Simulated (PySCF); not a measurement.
## Re³⁺: atomic calculation

- system: Re³⁺, configuration 1s2 2s2 2p6 3s2 3p6 3d10 4s2 4p6 4d10 4f14 5s2 5p6 5d4, multiplicity 5.
- method: unrestricted r2SCAN0, aug-cc-pVQZ-PP with ECP60, scalar-relativistic core potential (PySCF)

**The input**
```python
from pyscf import gto, scf, dft, mp, cc
mol = gto.M(atom="Re 0 0 0", charge=3, spin=4, symmetry="D2h",
            basis="aug-cc-pVQZ-PP",
            ecp="aug-cc-pVQZ-PP")
mf = dft.UKS(mol, xc="HYB_MGGA_XC_R2SCAN0")
mf.irrep_nelec = {'Ag': (2, 1), 'B1g': (1, 0), 'B2g': (1, 0), 'B3g': (1, 0), 'B1u': (1, 1), 'B2u': (1, 1), 'B3u': (1, 1)}
mf.kernel()
```

The script is an equivalent of what the driver set up; the driver started from orbitals of its own, so the log can be shorter than this script's would be, and it computed the properties (radii, ⟨L²⟩, response) afterwards. It held the occupations shell by shell, which the script's counts by irreducible representation don't always enforce.

Hardware: 1 CPU thread, shared host.

**Log (extracts)**
```
damping factor = 0
level_shift factor = 0
DIIS = <class 'pyscf.scf.diis.CDIIS'>
diis_start_cycle = 1
diis_space = 10
diis_damp = 0
SCF conv_tol = 1e-09
SCF conv_tol_grad = None
number electrons alpha = 8  beta = 4
XC functionals = HYB_MGGA_XC_R2SCAN0
    M. Bursch, H. Neugebauer, S. Ehlert, and S. Grimme.,  J. Chem. Phys. 156, 134105 (2022)
cycle= 1 E= -76.5445342641523  delta_E= -0.00383  |g|= 0.0164  |ddm|= 0.0697
cycle= 2 E= -76.5446074599193  delta_E= -7.32e-05  |g|= 0.00344  |ddm|= 0.0125
cycle= 3 E= -76.5446112543093  delta_E= -3.79e-06  |g|= 0.000728  |ddm|= 0.00275
cycle= 4 E= -76.5446116848475  delta_E= -4.31e-07  |g|= 0.000162  |ddm|= 0.00117
cycle= 5 E= -76.5446117523408  delta_E= -6.75e-08  |g|= 6.35e-05  |ddm|= 0.000515
cycle= 6 E= -76.5446117653612  delta_E= -1.3e-08  |g|= 1.61e-06  |ddm|= 0.000343
cycle= 7 E= -76.5446117653633  delta_E= -2.12e-12  |g|= 9.87e-08  |ddm|= 3.8e-06
converged SCF energy = -76.5446117653633  <S^2> = 6.0018792  2S+1 = 5.0007516
```

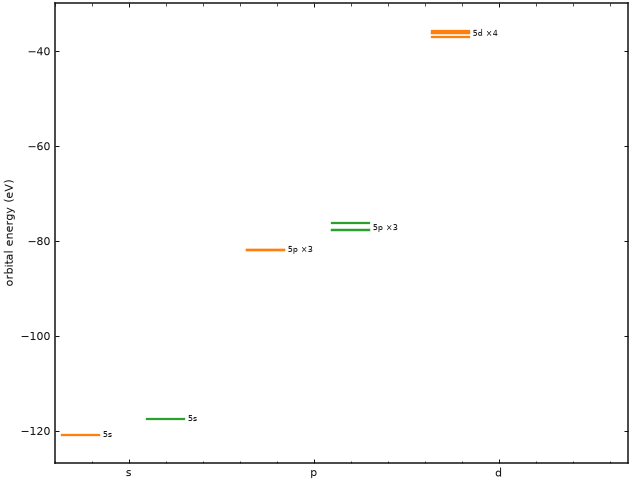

**Figure 1.** Orbital energies of the mean field, from the top down to −120.9 eV, by angular momentum, α spin at the left of each column and β at the right; ×n counts the orbitals under one label. The highest filled orbital is 5d α at −35.8 eV, the lowest empty one d α at −32.1 eV.

**Key numbers**

```
                                                quantity                   value
                                                 outcome               converged
total energy (valence electrons, under a core potential)      −76.544612 hartree
                                                    ⟨S²⟩                   6.002
                                                    ⟨L²⟩                    6.01
                                          SCF iterations                       7
                                                CPU time  11 s (integrals apart)
```
